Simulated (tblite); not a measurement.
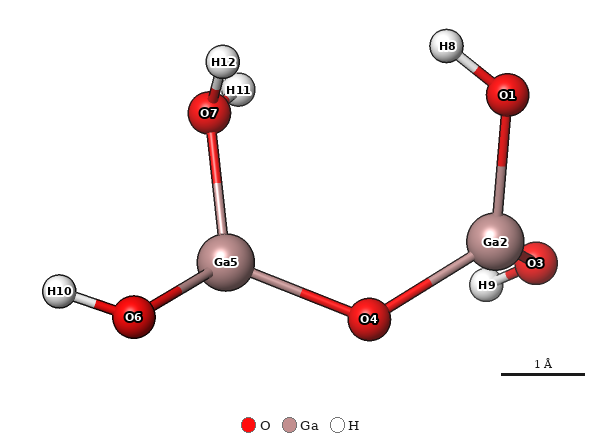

Fig. 1: The structure as given in the input (ball-and-stick view, seen at a tilt; atoms are numbered from 1 in the order of the input). Sticks mark near contacts.

Geometry relaxation, with input and output: Ga$_{2}$H$_{5}$O$_{5}$ (charge +1) (part 1 of 2)

- system: Ga$_{2}$H$_{5}$O$_{5}$, charge +1, SMILES [OH][Ga]([OH])[O][Ga]([OH])[OH2+]
- method: GFN2-xTB geometry optimisation, gas phase (tblite 0.8.0)

Input file
```
{"job": {"kind": "relax", "xc": "GFN2-xTB", "basis": "xTB"}, "charge": 1, "multiplicity": 1}
O      0.256123    -0.576178     2.349981
Ga    -1.574652    -0.211078     2.671602
O     -2.404801    -1.313007     3.927241
O     -2.598014     0.219857     1.143865
Ga    -2.520334    -0.685983    -0.495254
O     -2.846037     0.353865    -2.027641
O     -1.222426    -2.030296    -0.655253
H      0.620949    -0.973170     1.542700
H     -3.119176    -1.951659     3.734926
H     -2.789927     0.013918    -2.935331
H     -1.235905    -2.732176     0.008436
H     -0.338351    -1.727762    -0.890722
```

The first line tells a small driver script what to run in tblite; the rest is the geometry in Å.

Machine: 1 CPU thread, shared host.

Launched with:
```bash
OMP_NUM_THREADS=1 python <driver script> task.json out
```

Log
```
step      E/eV     max force
  0    -678.23298    3.432
  1    -678.56116    2.735
  2    -679.15675    1.046
  3    -679.23460    1.030
  4    -679.29829    0.872
  5    -679.40020    0.544
  6    -679.42020    0.415
  7    -679.44965    0.459
  8    -679.47611    0.601
  9    -679.52071    0.703
 10    -679.56179    0.580
 11    -679.59395    0.272
 12    -679.60865    0.427
 13    -679.62725    0.407
 14    -679.65233    0.563
 15    -679.68198    0.523
 16    -679.69828    0.405
 17    -679.71817    0.476
 18    -679.73278    0.324
 19    -679.75466    0.437
 20    -679.77004    0.503
 21    -679.78995    0.480
 22    -679.80809    0.511
 23    -679.83192    0.471
 24    -679.85497    0.271
 25    -679.81866    1.607
 26    -679.87113    0.214
 27    -679.87733    0.192
 28    -679.87965    0.910
 29    -679.89272    0.255
 30    -679.89866    0.274
 31    -679.91555    1.027
 32    -679.93535    0.348
 33    -679.95647    0.399
 34    -679.96603    0.865
 35    -679.98147    0.347
 36    -679.98695    0.149
 37    -679.98946    0.235
 38    -679.99170    0.199
 39    -680.00013    0.210
 40    -680.00633    0.207
 41    -680.01438    0.315
 42    -680.01950    0.224
 43    -680.02736    0.336
 44    -680.03299    0.418
 45    -680.04170    0.301
 46    -680.05173    0.375
 47    -680.06479    0.410
 48    -680.07662    0.396
 49    -680.08922    0.592
 50    -680.10003    0.315
 51    -680.08704    1.327
 52    -680.11653    0.312
 53    -680.12526    0.287
 54    -680.14859    0.868
 55    -680.16691    0.354
 56    -680.18588    0.365
 57    -680.19501    1.076
 58    -680.22260    0.275
 59    -680.23953    0.405
 60    -680.23878    1.181
 61    -680.27553    0.578
 62    -680.28641    0.211
 63    -680.28698    1.028
 64    -680.30118    0.226
 65    -680.30614    0.211
 66    -680.31991    0.977
 67    -680.33362    0.286
 68    -680.34018    0.225
 69    -680.34685    0.661
 70    -680.35369    0.366
 71    -680.35789    0.205
 72    -680.36596    0.283
 73    -680.37085    0.221
 74    -680.37422    0.135
 75    -680.37578    0.106
 76    -680.37768    0.120
 77    -680.37950    0.131
 78    -680.38168    0.131
 79    -680.38475    0.103
 80    -680.38696    0.091
 81    -680.38814    0.057
 82    -680.38874    0.055
 83    -680.38916    0.048
 84    -680.38961    0.045
 85    -680.39003    0.048
 86    -680.39034    0.037
 87    -680.39062    0.050
 88    -680.39100    0.070
 89    -680.39149    0.076
 90    -680.39197    0.052
 91    -680.39234    0.041
 92    -680.39257    0.052
 93    -680.39279    0.064
 94    -680.39315    0.076
 95    -680.39379    0.078
 96    -680.39491    0.104
 97    -680.39660    0.118
 98    -680.39880    0.128
 99    -680.40123    0.123
100    -680.40332    0.111
101    -680.40528    0.131
102    -680.40789    0.155
103    -680.41137    0.160
104    -680.41481    0.173
105    -680.41668    0.135
106    -680.41753    0.136
107    -680.41847    0.089
108    -680.41903    0.106
109    -680.41990    0.081
110    -680.42148    0.083
111    -680.42312    0.098
112    -680.42501    0.128
113    -680.42785    0.151
114    -680.43155    0.214
115    -680.43472    0.266
116    -680.43725    0.218
117    -680.43836    0.397
118    -680.44103    0.459
119    -680.44459    0.106
120    -680.44606    0.097
121    -680.44775    0.175
122    -680.44943    0.166
123    -680.45182    0.121
124    -680.45613    0.132
125    -680.46156    0.304
126    -680.46515    0.635
127    -680.47407    0.245
128    -680.47672    0.414
129    -680.47903    0.354
130    -680.48464    0.354
131    -680.48732    0.209
132    -680.48986    0.165
133    -680.49227    0.113
134    -680.49408    0.147
135    -680.49614    0.178
136    -680.49886    0.103
137    -680.50023    0.145
138    -680.50127    0.085
139    -680.50311    0.114
140    -680.50440    0.088
141    -680.50605    0.096
142    -680.50719    0.092
143    -680.50822    0.133
144    -680.50890    0.068
145    -680.50968    0.080
146    -680.51105    0.126
147    -680.51269    0.121
148    -680.51414    0.091
149    -680.51529    0.073
150    -680.51610    0.077
151    -680.51686    0.102
152    -680.51783    0.121
153    -680.51872    0.110
154    -680.51919    0.039
155    -680.51935    0.051
156    -680.51945    0.038
157    -680.51953    0.030
158    -680.51963    0.027
159    -680.51975    0.026
160    -680.51986    0.033
161    -680.51993    0.034
162    -680.51997    0.025
163    -680.52001    0.016
164    -680.52004    0.018
165    -680.52007    0.015
166    -680.52009    0.012
167    -680.52012    0.011
168    -680.52014    0.012
169    -680.52017    0.011
170    -680.52019    0.010
171    -680.52022    0.014
172    -680.52025    0.015
173    -680.52028    0.013
174    -680.52030    0.015
175    -680.52032    0.017
176    -680.52035    0.016
177    -680.52039    0.022
178    -680.52043    0.023
179    -680.52046    0.017
180    -680.52047    0.009
181    -680.52048    0.007
```

Trajectory as extended XYZ (Å, eV, eV/Å), 27 frames, from step=0 to step=181
```
12
Properties=species:S:1:pos:R:3:forces:R:3 step=0 energy=-678.23298
O     0.2561   -0.5762    2.3500   -1.2020   0.1420  -0.0110
Ga   -1.5747   -0.2111    2.6716    0.3390  -1.6960   0.0870
O    -2.4048   -1.3130    3.9272    0.3820   0.5260  -0.8140
O    -2.5980    0.2199    1.1439    0.3850  -1.3200  -1.1530
Ga   -2.5203   -0.6860   -0.4953   -0.9730   3.2900  -0.0930
O    -2.8460    0.3539   -2.0276    0.2720  -1.1340   1.1730
O    -1.2224   -2.0303   -0.6553   -0.1800  -0.2840  -0.0030
H     0.6209   -0.9732    1.5427   -0.2310   0.4270   0.5250
H    -3.1192   -1.9517    3.7349    0.4100   0.7030   0.0130
H    -2.7899    0.0139   -2.9353   -0.0880  -0.0140   0.3170
H    -1.2359   -2.7322    0.0084    0.3480  -0.4390   0.1100
H    -0.3384   -1.7278   -0.8907    0.5370  -0.2020  -0.1510
12
Properties=species:S:1:pos:R:3:forces:R:3 step=7 energy=-679.44965
O     0.1237   -0.5542    2.3860    0.1030  -0.0700  -0.0050
Ga   -1.5787   -0.4787    2.5628    0.3050  -0.1200   0.2620
O    -2.3417   -1.2460    3.8736   -0.0940  -0.1140   0.1550
O    -2.5299    0.0323    1.1487   -0.2950  -0.1130  -0.3190
Ga   -2.5523   -0.3770   -0.4889    0.0430   0.2290  -0.3950
O    -2.8568    0.3445   -2.0039   -0.0080  -0.0210  -0.0630
O    -1.2295   -2.0106   -0.6245    0.1400  -0.0090   0.1310
H     0.6033   -0.8760    1.6219    0.1440   0.2120   0.0910
H    -3.0964   -1.8244    3.7365   -0.1720   0.1260   0.1360
H    -2.8100   -0.0356   -2.8933   -0.0520  -0.0380   0.3210
H    -1.1793   -2.7765   -0.0251   -0.1020  -0.0140  -0.1130
H    -0.3250   -1.8113   -0.9193   -0.0130  -0.0700  -0.2020
12
Properties=species:S:1:pos:R:3:forces:R:3 step=14 energy=-679.65233
O     0.1550   -0.5922    2.4570    0.4500  -0.0970   0.0360
Ga   -1.5211   -0.6933    2.5611   -0.5490   0.1230   0.0030
O    -2.3506   -1.2812    3.9369   -0.1210  -0.1270  -0.0840
O    -2.6072   -0.2126    1.1300    0.1280  -0.0290   0.1330
Ga   -2.4843   -0.1743   -0.5556   -0.0330  -0.2890   0.2260
O    -2.8944    0.4632   -2.0851    0.1260  -0.1090   0.0570
O    -1.1326   -1.9414   -0.5529    0.0880   0.0930  -0.1840
H     0.7389   -0.6445    1.6993    0.0210   0.1460   0.0060
H    -3.2477   -1.6310    3.8537    0.0600   0.1720   0.0670
H    -2.8770   -0.1376   -2.8371   -0.0820   0.0920  -0.1310
H    -1.2207   -2.8143   -0.1342   -0.0910   0.1040  -0.0470
H    -0.3310   -1.9543   -1.0986    0.0040  -0.0790  -0.0830
12
Properties=species:S:1:pos:R:3:forces:R:3 step=21 energy=-679.78995
O     0.1894   -0.6989    2.4987    0.2180   0.0130  -0.3090
Ga   -1.5174   -0.6359    2.6101   -0.1320  -0.1930   0.1030
O    -2.3636   -1.3575    3.9171   -0.3080  -0.0160  -0.0030
O    -2.5851   -0.2612    1.1666    0.0370   0.0060  -0.1570
Ga   -2.4872   -0.3218   -0.5283    0.0650  -0.0820   0.2590
O    -2.8057    0.3832   -2.0316   -0.0150   0.1790  -0.1270
O    -1.0888   -1.8846   -0.6408    0.1900  -0.3440  -0.1900
H     0.7538   -0.4805    1.7409   -0.2770   0.0720   0.3850
H    -3.3256   -1.5067    3.9226    0.4130   0.1910  -0.0470
H    -2.9435   -0.0809   -2.8628   -0.0440  -0.0390   0.0500
H    -1.2833   -2.7316   -0.2015    0.0080   0.1000   0.0420
H    -0.3155   -2.0373   -1.2166   -0.1550   0.1130  -0.0080
12
Properties=species:S:1:pos:R:3:forces:R:3 step=28 energy=-679.87965
O     0.2100   -0.8241    2.5059    0.3510   0.5910  -0.5960
Ga   -1.5035   -0.8301    2.6321    0.0390   0.0690   0.1120
O    -2.4061   -1.4145    3.9643   -0.4730   0.1790  -0.0630
O    -2.5386   -0.4274    1.1589    0.0880  -0.0400  -0.0470
Ga   -2.4265   -0.3786   -0.5322    0.1250  -0.0510   0.0690
O    -2.7303    0.4021   -2.0099   -0.0520   0.0250  -0.1360
O    -1.0205   -1.9074   -0.8060   -0.2910  -0.0060   0.0340
H     0.6869   -0.1465    1.9753   -0.3810  -0.5900   0.5360
H    -3.3541   -1.1909    3.9892    0.3530  -0.1570   0.0610
H    -3.0591   -0.0712   -2.7833   -0.0130   0.0840   0.0760
H    -1.2973   -2.6711   -0.2710    0.3300  -0.0660  -0.1040
H    -0.3337   -2.1540   -1.4488   -0.0760  -0.0380   0.0580
12
Properties=species:S:1:pos:R:3:forces:R:3 step=35 energy=-679.98147
O     0.1910   -0.8599    2.3919   -0.1120  -0.2140   0.0660
Ga   -1.5071   -0.8118    2.6755    0.0160   0.0070  -0.0770
O    -2.4541   -1.3838    3.9749   -0.1170   0.0880   0.0670
O    -2.4411   -0.4682    1.1396   -0.0780   0.0560  -0.0040
Ga   -2.3546   -0.4040   -0.5491    0.0010  -0.0530  -0.0230
O    -2.7070    0.4373   -1.9959    0.0410  -0.0550   0.1030
O    -1.1393   -2.0270   -0.9128    0.0750   0.1750  -0.2900
H     0.6459   -0.0675    2.1108    0.1890   0.2100   0.0090
H    -3.3887   -1.1455    4.0268    0.0680  -0.0590  -0.0040
H    -3.1180   -0.0319   -2.7283   -0.0450   0.0460  -0.0450
H    -1.1242   -2.7270   -0.2479    0.1100  -0.1780   0.1370
H    -0.3752   -2.1243   -1.5108   -0.1480  -0.0220   0.0620
12
Properties=species:S:1:pos:R:3:forces:R:3 step=42 energy=-680.01950
O     0.1790   -0.8565    2.3235   -0.0520   0.0460  -0.0330
Ga   -1.5253   -0.8248    2.6527   -0.0190   0.0810   0.1730
O    -2.4754   -1.2794    4.0151    0.0160   0.0760  -0.1060
O    -2.4491   -0.4412    1.1283   -0.0560  -0.0930   0.0610
Ga   -2.3207   -0.5004   -0.5516   -0.0820  -0.0850  -0.0480
O    -2.6713    0.3973   -1.9476    0.0420   0.0830  -0.1230
O    -1.1913   -2.1574   -0.9989    0.1390   0.1590   0.0760
H     0.6802   -0.0326    2.2941   -0.0500  -0.1310   0.1230
H    -3.4310   -1.1330    4.0429    0.1730  -0.0070  -0.0670
H    -3.1852    0.0732   -2.6930   -0.0360  -0.0200   0.0310
H    -0.9344   -2.7412   -0.2659   -0.0100  -0.0640   0.0020
H    -0.4482   -2.1176   -1.6251   -0.0650  -0.0440  -0.0900
12
Properties=species:S:1:pos:R:3:forces:R:3 step=49 energy=-680.08922
O     0.1518   -0.8323    2.3051    0.3100   0.4310  -0.0360
Ga   -1.5381   -0.7479    2.6426   -0.1800  -0.0600   0.1490
O    -2.4538   -1.1627    4.0458   -0.1280   0.0930  -0.1650
O    -2.5583   -0.5273    1.1362    0.0540  -0.0900  -0.0750
Ga   -2.3883   -0.5483   -0.5555    0.1070   0.0010   0.1170
O    -2.6216    0.3657   -1.9788   -0.0610  -0.1280  -0.1430
O    -1.0906   -2.0897   -0.9654    0.0640  -0.1250  -0.0310
H     0.7677   -0.0988    2.4855   -0.3800  -0.4530   0.0250
H    -3.4231   -1.1388    4.0231    0.2910   0.0270  -0.0070
H    -3.2528    0.1343   -2.6720    0.0610   0.0550   0.1590
H    -0.8242   -2.7789   -0.3295   -0.0530   0.1690  -0.0160
H    -0.5411   -2.1890   -1.7626   -0.0860   0.0810   0.0220
12
Properties=species:S:1:pos:R:3:forces:R:3 step=56 energy=-680.18588
O     0.1012   -0.7738    2.2640    0.2550   0.2280  -0.1280
Ga   -1.5720   -0.7186    2.6228   -0.1110  -0.0850  -0.0840
O    -2.4216   -0.9725    4.0780   -0.2100   0.0020   0.0010
O    -2.5843   -0.6643    1.1180   -0.0090  -0.0400  -0.0880
Ga   -2.3441   -0.6333   -0.5651    0.0710  -0.0560   0.1950
O    -2.5535    0.2737   -1.9940    0.0210  -0.1430  -0.1320
O    -1.0809   -2.1591   -1.0242   -0.0430   0.1600  -0.1520
H     0.6925   -0.1911    2.7513    0.0570  -0.1670   0.0400
H    -3.3760   -1.0743    3.9903   -0.0170   0.0360   0.1770
H    -3.3411    0.2416   -2.5463   -0.0230   0.0640   0.0760
H    -0.5997   -2.7333   -0.4036   -0.0090   0.0590  -0.0600
H    -0.6930   -2.2088   -1.9167    0.0190  -0.0590   0.1570
12
Properties=species:S:1:pos:R:3:forces:R:3 step=63 energy=-680.28698
O     0.0942   -0.6080    2.2427    0.2120   0.1470   0.3810
Ga   -1.6040   -0.7321    2.5763    0.0310   0.0310   0.0750
O    -2.4468   -0.7651    4.0595   -0.1080  -0.0640   0.1340
O    -2.6403   -0.8922    1.1001    0.1380   0.0850   0.1120
Ga   -2.2628   -0.6905   -0.5352   -0.1400  -0.0580  -0.1570
O    -2.5192    0.0333   -2.0568   -0.9060   0.2580  -0.4120
O    -1.0542   -2.1225   -1.1144    0.3220  -0.1660  -0.0050
H     0.6840   -0.3637    2.9820   -0.3770  -0.1940  -0.4750
H    -3.3896   -0.9662    4.0854    0.0830   0.0680   0.0050
H    -3.3895    0.3680   -2.3740    0.8290  -0.1870   0.3460
H    -0.4252   -2.6006   -0.5445   -0.0600   0.0110  -0.0160
H    -0.8192   -2.2742   -2.0468   -0.0230   0.0680   0.0120
12
Properties=species:S:1:pos:R:3:forces:R:3 step=70 energy=-680.35369
O     0.0674   -0.5779    2.2212   -0.2860  -0.0700  -0.1630
Ga   -1.6183   -0.6689    2.6160   -0.0260  -0.0520   0.1150
O    -2.4652   -0.7730    4.1093    0.0250  -0.0180  -0.1040
O    -2.5979   -0.8309    1.1083   -0.0650   0.0180   0.0430
Ga   -2.3380   -0.7787   -0.5620    0.1070   0.0340  -0.0610
O    -2.5751   -0.0815   -2.1002   -0.0880  -0.0940  -0.0360
O    -0.9920   -2.0921   -1.1355   -0.0430  -0.0250   0.3620
H     0.6928   -0.4525    2.9325    0.1990   0.0490   0.1900
H    -3.4106   -0.9621    4.1214    0.0730   0.0640   0.0010
H    -3.3397    0.4441   -2.3429   -0.0670   0.1420  -0.0330
H    -0.4203   -2.5938   -0.5282    0.0380  -0.0070  -0.1780
H    -0.7755   -2.2464   -2.0654    0.1340  -0.0400  -0.1370
```

Timing: the GFN2-xTB geometry optimisation behind this (12 atoms in its input) took 2.4 s on one thread of Arm Neoverse V1. The machine was shared with other jobs, which can slow a run.
